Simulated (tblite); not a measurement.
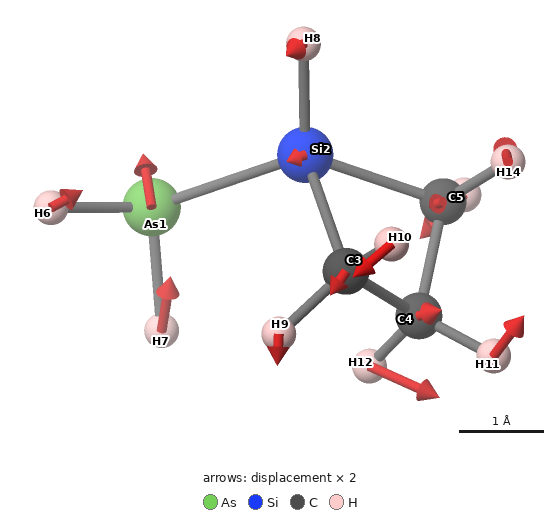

A relaxation of C3H9AsSi. The starting structure is drawn; red arrows show the displacements, 2 times their true length. The two geometries are superimposed by the best rigid fit.

Style: ball-and-stick. Shown at a tilt.

All numbers below come from GFN2-xTB geometry optimisation, gas phase (tblite 0.8.0). 

**Describe the change and its energy.**

After 68 geometry steps the energy has fallen by 1.079 eV. The atom that moves furthest after the best rigid fit is an H atom (0.50 Å). Largest moves by element: H 0.50 Å, As 0.39 Å, C 0.19 Å, Si 0.13 Å. Near-neighbour distances that change, for instance: C–Si 1.840 → 1.919 Å, As–H 1.572 → 1.500 Å, C–Si 1.858 → 1.923 Å, As–Si 2.307 → 2.340 Å. Bond angles that change, for instance: Si–As–H 111.5° → 91.8°, H–As–H 104.9° → 89.3°, Si–As–H 106.3° → 91.7°. Among other motions, torsion angles change about C–Si by about 20°.

The GFN2-xTB geometry optimisation behind this (14 atoms in its input) took 0.62 s (wall time) on one thread of Arm Neoverse N1, with a peak memory of 0.18 GiB. The host was shared, so the time is rough.
